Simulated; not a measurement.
**Geometry relaxation of CH5NO2Si**

CH5NO2Si, SMILES N[SiH]1OCO1, computed with RKS PBE0-D4/def2-SVP.

It belongs to a series of runs on one base structure; here: end point B relaxed. Figures and captions count atoms from 1; the log counts them from 0 in places.

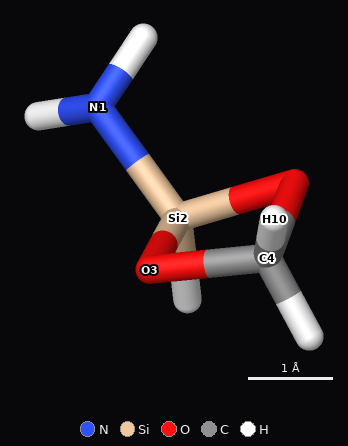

**Figure 1.** The input geometry (stick view, seen at a tilt; atoms are numbered from 1 in the order of the input). Bond lengths as drawn: C–H 1.03 to 1.07 Å, C–O 1.49 to 1.50 Å, H–N 0.99 to 1.02 Å, H–Si 1.43 Å, N–Si 1.64 Å and O–Si 1.60 to 1.65 Å.

The input
```yaml
crystal:
  periodic: [false, false, false]
  atoms:
    - { symbol: "N", position_ang: [-1.0888, 1.044, 1.1032] }
    - { symbol: Si, position_ang: [-0.8182, -0.1556, 0.0216] }
    - { symbol: O, position_ang: [0.5814, -0.8112, 0.45] }
    - { symbol: C, position_ang: [1.2349, -0.5102, -0.8564] }
    - { symbol: O, position_ang: [0.1098, 0.4146, -1.2128] }
    - { symbol: H, position_ang: [-1.29199, 1.92735, 0.62943] }
    - { symbol: H, position_ang: [-1.85705, 0.85381, 1.70029] }
    - { symbol: H, position_ang: [-1.832, -1.102, -0.3265] }
    - { symbol: H, position_ang: [1.2007, -1.3799, -1.4733] }
    - { symbol: H, position_ang: [2.1491, -0.044, -0.7762] }
basis:
  gaussian: { orbitals: def2-SVP }
hamiltonian:
  xc: pbe0
  dispersion: d4
relax:
  f_tol: 0.015
  max_steps: 40
```

Machine: 2 threads of AMD EPYC (Zen 3), 24 GiB of memory available, shared host.

Launch command:
```bash
dft run input.yaml --threads 2 --pin off --max-ram 3072MiB --backend cpu --events-out ev --progress --plain --runs-dir out
```

Output
```
The last accepted step is kept in [file] (removed where the run ends without a failure and the disk answers)
Engine: dft, x86_64-unknown-linux-gnu
Functional definition: PBE0
  parameter a = 0.25
  parameter kappa = 0.804
  parameter beta = 0.06672455060314922
  exchange = (1 - a)*pbe_x(kappa = kappa, mu = beta*pi^2/3) + a*exact_x
  correlation = pbe_c(beta = beta)
1039 factors; integrals over basis functions are off by at most 3.4e-4 eV
mean field evaluation 1: about -14553.6979 eV, gradient 6.9e1 eV
mean field evaluation 2: about -14544.5250 eV, gradient 9.5e1 eV
mean field evaluation 4: about -14562.4259 eV, gradient 3.0e0 eV
mean field evaluation 8: about -14562.4639 eV, gradient 6.6e-2 eV
mean field -14562.46395365 eV, -535.1606795041 hartree, gradient 3.7e-5 eV, S^2 0.000000; 0 other end points of the search recorded, 0 dependent functions left out
the calculation of the forces begins
reference -14562.46397946 eV, -535.1606804524 hartree; 24, 24 occupied and 75, 75 virtual orbitals, 1039 factors
relax step   1: F+E_penalty+E_count = -14562.63193953 eV  Δ(F+E_penalty+E_count) = +0.000e0 eV  max|allowed force component| = 6.892e0 eV/Å  Δτ_max = 0.0000 Å  (25 SCF iters, accepted)
these checks for a lower state are left out or cut short: starts, cluster_reference, orbital_swaps, neighbouring_geometries, increment
1039 factors; integrals over basis functions are off by at most 3.9e-4 eV
mean field evaluation 16: about -14562.9611 eV, gradient 1.3e1 eV
mean field -14563.43485786 eV, -535.1963595757 hartree, gradient 1.9e-5 eV, S^2 0.000000; 0 other end points of the search recorded, 0 dependent functions left out
the calculation of the forces begins
reference -14563.43488332 eV, -535.1963605112 hartree; 24, 24 occupied and 75, 75 virtual orbitals, 1039 factors
relax step   2: F+E_penalty+E_count = -14563.60152393 eV  Δ(F+E_penalty+E_count) = -9.696e-1 eV  max|allowed force component| = 2.350e0 eV/Å  Δτ_max = 0.1538 Å  (28 SCF iters, accepted)
these checks for a lower state are left out or cut short: starts, cluster_reference, orbital_swaps, neighbouring_geometries, increment
1039 factors; integrals over basis functions are off by at most 4.2e-4 eV
mean field -14563.66041407 eV, -535.2046486134 hartree, gradient 2.4e-5 eV, S^2 0.000000; 0 other end points of the search recorded, 0 dependent functions left out
the calculation of the forces begins
reference -14563.66043911 eV, -535.2046495336 hartree; 24, 24 occupied and 75, 75 virtual orbitals, 1039 factors
relax step   3: F+E_penalty+E_count = -14563.82537480 eV  Δ(F+E_penalty+E_count) = -2.239e-1 eV  max|allowed force component| = 5.463e-1 eV/Å  Δτ_max = 0.1256 Å  (28 SCF iters, accepted)
these checks for a lower state are left out or cut short: starts, cluster_reference, orbital_swaps, neighbouring_geometries, increment
1039 factors; integrals over basis functions are off by at most 4.4e-4 eV
mean field evaluation 32: about -14563.7611 eV, gradient 4.0e-1 eV
mean field -14563.76213501 eV, -535.2083867892 hartree, gradient 1.9e-5 eV, S^2 0.000000; 0 other end points of the search recorded, 0 dependent functions left out
the calculation of the forces begins
reference -14563.76215951 eV, -535.2083876894 hartree; 24, 24 occupied and 75, 75 virtual orbitals, 1039 factors
relax step   4: F+E_penalty+E_count = -14563.92647258 eV  Δ(F+E_penalty+E_count) = -1.011e-1 eV  max|allowed force component| = 5.023e-1 eV/Å  Δτ_max = 0.1998 Å  (27 SCF iters, accepted)
these checks for a lower state are left out or cut short: starts, cluster_reference, orbital_swaps, neighbouring_geometries, increment
1039 factors; integrals over basis functions are off by at most 4.7e-4 eV
mean field -14563.83462167 eV, -535.2110506248 hartree, gradient 2.6e-5 eV, S^2 0.000000; 0 other end points of the search recorded, 0 dependent functions left out
the calculation of the forces begins
reference -14563.83464599 eV, -535.2110515183 hartree; 24, 24 occupied and 75, 75 virtual orbitals, 1039 factors
relax step   5: F+E_penalty+E_count = -14563.99913696 eV  Δ(F+E_penalty+E_count) = -7.266e-2 eV  max|allowed force component| = 3.257e-1 eV/Å  Δτ_max = 0.2000 Å  (27 SCF iters, accepted)
these checks for a lower state are left out or cut short: starts, cluster_reference, orbital_swaps, neighbouring_geometries, increment
1039 factors; integrals over basis functions are off by at most 5.7e-4 eV
mean field -14563.86232467 eV, -535.2120686912 hartree, gradient 2.4e-5 eV, S^2 0.000000; 0 other end points of the search recorded, 0 dependent functions left out
the calculation of the forces begins
reference -14563.86234880 eV, -535.2120695779 hartree; 24, 24 occupied and 75, 75 virtual orbitals, 1039 factors
relax step   6: F+E_penalty+E_count = -14564.02689517 eV  Δ(F+E_penalty+E_count) = -2.776e-2 eV  max|allowed force component| = 7.979e-1 eV/Å  Δτ_max = 0.1953 Å  (27 SCF iters, accepted)
these checks for a lower state are left out or cut short: starts, cluster_reference, orbital_swaps, neighbouring_geometries, increment
1039 factors; integrals over basis functions are off by at most 6.2e-4 eV
mean field -14563.86870700 eV, -535.2123032375 hartree, gradient 1.5e-5 eV, S^2 0.000000; 0 other end points of the search recorded, 0 dependent functions left out
the calculation of the forces begins
reference -14563.86873127 eV, -535.2123041294 hartree; 24, 24 occupied and 75, 75 virtual orbitals, 1039 factors
relax step   7: F+E_penalty+E_count = -14564.03334445 eV  Δ(F+E_penalty+E_count) = -6.449e-3 eV  max|allowed force component| = 6.439e-1 eV/Å  Δτ_max = 0.0838 Å  (28 SCF iters, accepted)
these checks for a lower state are left out or cut short: starts, cluster_reference, orbital_swaps, neighbouring_geometries, increment
1040 factors; integrals over basis functions are off by at most 5.0e-4 eV
mean field evaluation 64: about -14563.5506 eV, gradient 2.4e-5 eV
mean field -14563.55060453 eV, -535.2006131875 hartree, gradient 2.4e-5 eV, S^2 0.000000; 0 other end points of the search recorded, 0 dependent functions left out
the calculation of the forces begins
reference -14563.55063008 eV, -535.2006141261 hartree; 24, 24 occupied and 75, 75 virtual orbitals, 1040 factors
relax step   8: F+E_penalty+E_count = -14563.71423411 eV  Δ(F+E_penalty+E_count) = +3.191e-1 eV  max|allowed force component| = 3.270e0 eV/Å  Δτ_max = 0.1776 Å  (28 SCF iters, rejected (line search))
these checks for a lower state are left out or cut short: starts, cluster_reference, orbital_swaps, neighbouring_geometries, increment
1039 factors; integrals over basis functions are off by at most 6.8e-4 eV
mean field -14563.88606901 eV, -535.2129412795 hartree, gradient 1.1e-5 eV, S^2 0.000000; 0 other end points of the search recorded, 0 dependent functions left out
the calculation of the forces begins
reference -14563.88609336 eV, -535.2129421744 hartree; 24, 24 occupied and 75, 75 virtual orbitals, 1039 factors
relax step   9: F+E_penalty+E_count = -14564.05037307 eV  Δ(F+E_penalty+E_count) = -1.703e-2 eV  max|allowed force component| = 9.807e-2 eV/Å  Δτ_max = 0.0888 Å  (28 SCF iters, accepted)
these checks for a lower state are left out or cut short: starts, cluster_reference, orbital_swaps, neighbouring_geometries, increment
1039 factors; integrals over basis functions are off by at most 7.4e-4 eV
mean field -14563.89035341 eV, -535.2130987283 hartree, gradient 8.3e-5 eV, S^2 0.000000; 0 other end points of the search recorded, 0 dependent functions left out
the calculation of the forces begins
reference -14563.89037779 eV, -535.2130996244 hartree; 24, 24 occupied and 75, 75 virtual orbitals, 1039 factors
relax step  10: F+E_penalty+E_count = -14564.05438885 eV  Δ(F+E_penalty+E_count) = -4.016e-3 eV  max|allowed force component| = 7.528e-2 eV/Å  Δτ_max = 0.0767 Å  (25 SCF iters, accepted)
these checks for a lower state are left out or cut short: starts, cluster_reference, orbital_swaps, neighbouring_geometries, increment
1039 factors; integrals over basis functions are off by at most 7.6e-4 eV
mean field -14563.89124900 eV, -535.2131316406 hartree, gradient 7.1e-5 eV, S^2 0.000000; 0 other end points of the search recorded, 0 dependent functions left out
the calculation of the forces begins
reference -14563.89127340 eV, -535.2131325376 hartree; 24, 24 occupied and 75, 75 virtual orbitals, 1039 factors
relax step  11: F+E_penalty+E_count = -14564.05528480 eV  Δ(F+E_penalty+E_count) = -8.959e-4 eV  max|allowed force component| = 1.483e-2 eV/Å  Δτ_max = 0.0191 Å  (26 SCF iters, accepted)
1039 factors; integrals over basis functions are off by at most 7.6e-4 eV
mean field evaluation 96: about -14563.8912 eV, gradient 1.2e-3 eV
```

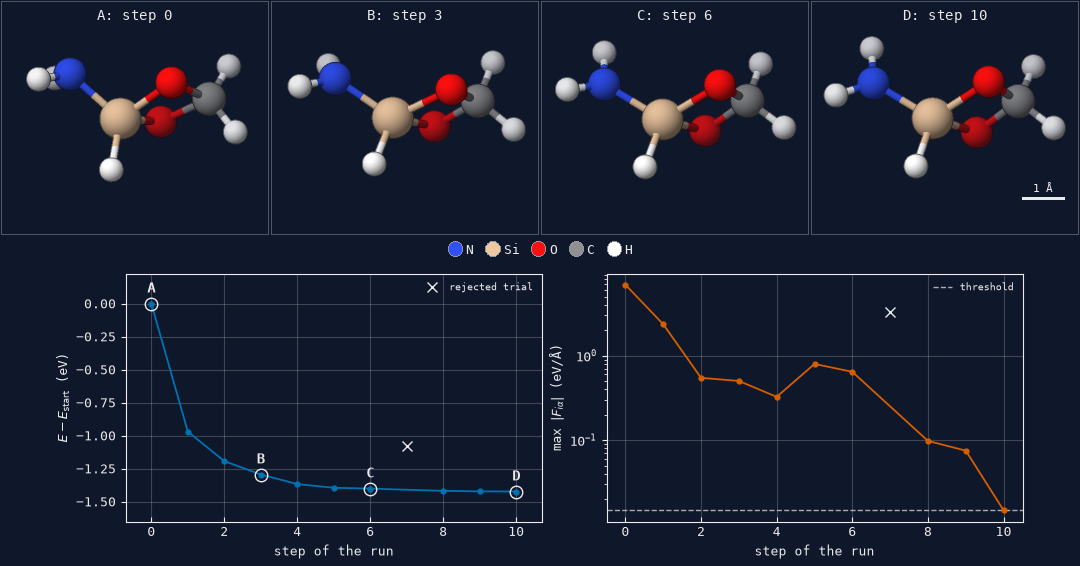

**Figure 2.** Frames of the relaxation (ball-and-stick view, seen at a tilt) above the curves, on which the letters mark them (the first geometry is step 0 here and step 1 in the log).

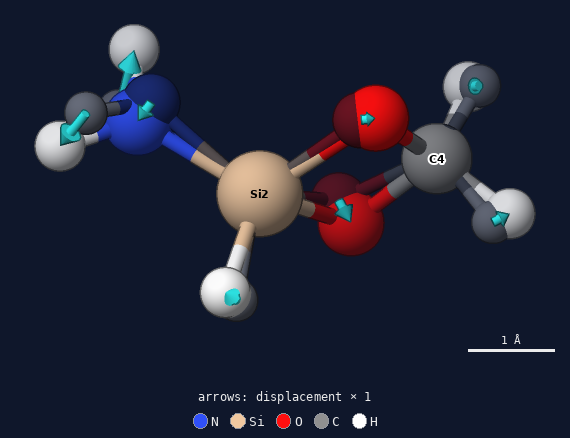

**Figure 3.** Start (faint) and end (solid) with the displacements as teal arrows, at true length (ball-and-stick view, seen at a tilt). The two geometries are laid on each other by the best rigid fit. After 10 geometry steps the energy has fallen by 1.423 eV. Largest force component: 6.9 eV/Å at the start, 0.015 eV/Å at the end. The line search rejected the trial step at point 7 (counted from 0) and went back. The atom that moves furthest after the best rigid fit is H6 (0.80 Å). Largest moves by element: H 0.80 Å, O 0.31 Å, N 0.28 Å, C 0.06 Å, Si 0.06 Å. Among the contacts that change: Si2–O3 1.604 → 1.695 Å, C4–O5 1.499 → 1.416 Å, C4–H10 1.029 → 1.107 Å, O3–C4 1.491 → 1.416 Å. Among the angles that change: N1–Si2–H8 121.9° → 106.2°, Si2–N1–H6 111.1° → 124.3°, N1–Si2–O3 105.5° → 118.4°. (Atoms are counted from 1 in the order of the input.)

```
mean field -14563.89124900 eV, -535.2131316406 hartree, gradient 7.1e-5 eV, S^2 0.000000; 1 other end points of the search recorded, 0 dependent functions left out
the calculation of the forces begins
reference -14563.89127340 eV, -535.2131325376 hartree; 24, 24 occupied and 75, 75 virtual orbitals, 1039 factors
Total energy: -14564.05530921 eV, -535.2191607422 hartree
Atom 0 at    -1.330649     1.074346     0.988725 Å, force     0.001207    -0.004582    -0.002691 eV/Å
Atom 1 at    -0.773604    -0.204492     0.034315 Å, force     0.014830     0.012447     0.000491 eV/Å
Atom 2 at     0.741819    -0.875401     0.390668 Å, force    -0.014135    -0.000154     0.003965 eV/Å
Atom 3 at     1.177857    -0.508408    -0.905766 Å, force     0.010550     0.003501    -0.002233 eV/Å
Atom 4 at     0.039050     0.169802    -1.405164 Å, force    -0.014285    -0.002783     0.005677 eV/Å
Atom 5 at    -0.777407     1.886522     1.233219 Å, force     0.003547    -0.008698    -0.003906 eV/Å
Atom 6 at    -2.264014     1.095044     1.378528 Å, force    -0.001175    -0.001347    -0.002122 eV/Å
Atom 7 at    -1.901321    -1.161397    -0.075528 Å, force     0.002319     0.001527    -0.000120 eV/Å
Atom 8 at     1.416988    -1.398641    -1.517716 Å, force     0.000347     0.004508     0.003460 eV/Å
Atom 9 at     2.059140     0.159486    -0.861961 Å, force    -0.003205    -0.004420    -0.002522 eV/Å
Dipole moment:    -0.246932     0.264715     0.250861 e Å
```

Trajectory as extended XYZ (Å, eV, eV/Å), 10 of the 11 frames kept, from step=1 to step=11
```
10
Properties=species:S:1:pos:R:3:forces:R:3 step=1 energy=-14562.63194
N    -1.0888    1.0440    1.1032   -1.1959   2.3205   0.6329
Si   -0.8182   -0.1556    0.0216    0.9299  -0.1161  -1.1419
O     0.5814   -0.8112    0.4500    4.4130  -2.9999   0.0579
C     1.2349   -0.5102   -0.8564   -6.8918   0.6493   2.6074
O     0.1098    0.4146   -1.2128    1.8289   0.1191  -2.8497
H    -1.2920    1.9273    0.6294    0.2199   0.0723   0.2630
H    -1.8571    0.8538    1.7003   -1.0264   0.0573   1.1106
H    -1.8320   -1.1020   -0.3265   -1.0728  -0.6082  -0.1458
H     1.2007   -1.3799   -1.4733    0.3079  -0.9029  -0.8730
H     2.1491   -0.0440   -0.7762    2.4873   1.4087   0.3385
10
Properties=species:S:1:pos:R:3:forces:R:3 step=2 energy=-14563.60152
N    -1.0991    1.0632    1.1052   -1.0622   0.9339   0.2582
Si   -0.7802   -0.1871    0.0266   -0.0517   0.0695  -0.3668
O     0.6188   -0.9587    0.4280    1.7069  -0.5411  -0.9336
C     1.1891   -0.5003   -0.8368   -2.3503  -0.2816   0.5399
O     0.0862    0.3490   -1.3019    1.0803  -0.4656  -0.0543
H    -1.2344    1.9631    0.6382    0.2007  -0.0614   0.2216
H    -1.8920    0.9104    1.7201   -0.0653   0.1231   0.2073
H    -1.8899   -1.0996   -0.2948   -0.3079  -0.1196   0.1075
H     1.2781   -1.3579   -1.5209    0.3830   0.0329  -0.0904
H     2.1112    0.0547   -0.7043    0.4665   0.3100   0.1107
10
Properties=species:S:1:pos:R:3:forces:R:3 step=3 energy=-14563.82538
N    -1.1485    1.0799    1.1109   -0.5463   0.1568  -0.3227
Si   -0.7665   -0.2063    0.0384   -0.4474   0.1728   0.2393
O     0.6525   -1.0477    0.3675    0.1475   0.1140  -0.5030
C     1.1699   -0.5193   -0.8523    0.2395  -0.2081  -0.1752
O     0.0921    0.2969   -1.3221    0.1452  -0.2381   0.3202
H    -1.1767    2.0060    0.6725    0.2035  -0.2580   0.2723
H    -1.9633    0.9708    1.7175    0.2097   0.0455  -0.1447
H    -1.9317   -1.1030   -0.2248    0.1022   0.0545   0.1516
H     1.3864   -1.3371   -1.5810    0.0165   0.2933   0.2353
H     2.0737    0.0966   -0.6673   -0.0705  -0.1328  -0.0730
10
Properties=species:S:1:pos:R:3:forces:R:3 step=4 energy=-14563.92647
N    -1.2407    1.0698    1.0635    0.1855   0.1179  -0.5023
Si   -0.7662   -0.2017    0.0384   -0.3636  -0.2177   0.3602
O     0.6475   -1.0854    0.3089    0.2651   0.2189  -0.1985
C     1.1782   -0.5181   -0.8747    0.2821  -0.2271  -0.1160
O     0.1065    0.3084   -1.3151   -0.0948  -0.0527   0.1501
H    -1.0328    2.0245    0.7893    0.1422   0.0091   0.2327
H    -2.1011    0.9972    1.5818   -0.2522   0.0362   0.1350
H    -1.9185   -1.1389   -0.0287    0.0092   0.0126  -0.1703
H     1.4240   -1.2941   -1.6274   -0.1183   0.0157   0.0637
H     2.0908    0.0753   -0.6766   -0.0553   0.0870   0.0453
10
Properties=species:S:1:pos:R:3:forces:R:3 step=5 energy=-14563.99914
N    -1.2679    1.0607    1.0282    0.0253   0.0564  -0.3036
Si   -0.7858   -0.2412    0.0477    0.0240   0.2768   0.1908
O     0.6788   -1.0448    0.3287    0.0750  -0.0072  -0.0527
C     1.1743   -0.5072   -0.8799    0.1006   0.0819  -0.0618
O     0.0679    0.2727   -1.3212   -0.0017  -0.1975   0.0146
H    -0.8763    1.9955    0.9105   -0.0874  -0.3257   0.1791
H    -2.1674    1.0467    1.4904   -0.0154   0.1284   0.0589
H    -1.9350   -1.1774   -0.0245    0.0233  -0.0019  -0.0703
H     1.4341   -1.2975   -1.6104   -0.0932  -0.0180   0.0373
H     2.0651    0.1293   -0.7102   -0.0505   0.0068   0.0077
10
Properties=species:S:1:pos:R:3:forces:R:3 step=7 energy=-14564.03334
N    -1.3327    1.0807    0.9393    0.3327  -0.3263  -0.3210
Si   -0.7979   -0.2463    0.0368    0.0928   0.1736  -0.0705
O     0.7059   -0.9701    0.3650   -0.0907   0.0192   0.0175
C     1.1735   -0.4992   -0.8835    0.0340   0.0962  -0.0577
O     0.0380    0.2043   -1.3652    0.0326  -0.1087   0.0159
H    -0.7792    1.9085    1.0679    0.2908   0.3282   0.0316
H    -2.1692    1.0982    1.4813   -0.6439  -0.0804   0.3519
H    -1.9373   -1.1897   -0.0614    0.0347  -0.0250   0.0114
H     1.4459   -1.3331   -1.5596   -0.0061   0.0236   0.0526
H     2.0409    0.1834   -0.7612   -0.0769  -0.1005  -0.0316
10
Properties=species:S:1:pos:R:3:forces:R:3 step=8 energy=-14563.71423 accepted=F
N    -1.4130    1.1034    0.8338    0.7274   3.2251   3.2704
Si   -0.7974   -0.2205    0.0059    0.1185  -0.5093  -0.3055
O     0.7162   -0.8972    0.3844    0.0294   0.1377  -0.0301
C     1.1832   -0.5010   -0.8967   -0.2059  -0.0737   0.0795
O     0.0389    0.1530   -1.4186    0.0074   0.0383   0.0342
H    -0.7003    1.8817    1.2248   -2.1348  -2.3848  -1.4515
H    -2.2290    1.0991    1.5208    1.4471  -0.3198  -1.5175
H    -1.9125   -1.1915   -0.0577   -0.0113  -0.0936  -0.1043
H     1.4550   -1.3771   -1.5131    0.0304  -0.0253   0.0096
H     2.0466    0.1870   -0.8242   -0.0082   0.0054   0.0152
10
Properties=species:S:1:pos:R:3:forces:R:3 step=9 energy=-14564.05037
N    -1.3252    1.0724    0.9733    0.0390  -0.0771  -0.0534
Si   -0.7837   -0.2269    0.0358    0.0093   0.0856   0.0694
O     0.7211   -0.9351    0.3727    0.0149   0.0334  -0.0271
C     1.1778   -0.5027   -0.8970   -0.0594  -0.0142   0.0361
O     0.0413    0.1952   -1.3800    0.0353  -0.0458  -0.0536
H    -0.7775    1.9048    1.1429    0.0604   0.0647   0.0259
H    -2.2311    1.0975    1.4176   -0.0981  -0.0278   0.0406
H    -1.9196   -1.1762   -0.0511    0.0193  -0.0098  -0.0381
H     1.4311   -1.3609   -1.5478   -0.0008   0.0119   0.0083
H     2.0536    0.1688   -0.8071   -0.0199  -0.0210  -0.0080
10
Properties=species:S:1:pos:R:3:forces:R:3 step=10 energy=-14564.05439
N    -1.3340    1.0795    0.9872    0.0150  -0.0753  -0.0449
Si   -0.7724   -0.2024    0.0361   -0.0092   0.0470   0.0266
O     0.7393   -0.8824    0.3904   -0.0150   0.0205   0.0015
C     1.1754   -0.5097   -0.9038    0.0475  -0.0148  -0.0278
O     0.0417    0.1799   -1.3993   -0.0068  -0.0015   0.0173
H    -0.7840    1.8975    1.2190   -0.0002  -0.0095   0.0016
H    -2.2608    1.0914    1.3927    0.0005   0.0032  -0.0018
H    -1.8874   -1.1706   -0.0834   -0.0485   0.0138   0.0247
H     1.4089   -1.3968   -1.5220   -0.0059  -0.0069   0.0011
H     2.0611    0.1505   -0.8575    0.0225   0.0235   0.0015
10
Properties=species:S:1:pos:R:3:forces:R:3 step=11 energy=-14564.05529
N    -1.3306    1.0743    0.9887    0.0012  -0.0046  -0.0027
Si   -0.7736   -0.2045    0.0343    0.0148   0.0124   0.0005
O     0.7418   -0.8754    0.3907   -0.0141  -0.0002   0.0040
C     1.1779   -0.5084   -0.9058    0.0106   0.0035  -0.0022
O     0.0391    0.1698   -1.4052   -0.0143  -0.0028   0.0057
H    -0.7774    1.8865    1.2332    0.0035  -0.0087  -0.0039
H    -2.2640    1.0950    1.3785   -0.0012  -0.0013  -0.0021
H    -1.9013   -1.1614   -0.0755    0.0023   0.0015  -0.0001
H     1.4170   -1.3986   -1.5177    0.0003   0.0045   0.0035
H     2.0591    0.1595   -0.8620   -0.0032  -0.0044  -0.0025
```

Summary

```tsv
quantity	value
outcome	converged
total energy	−14564.0553 eV
mean-field energy	−14563.8913 eV
largest force (length of the vector) at the end	0.019 eV/Å
wall time	24 s (CPU time 46 s)
peak memory	0.22 GiB
```
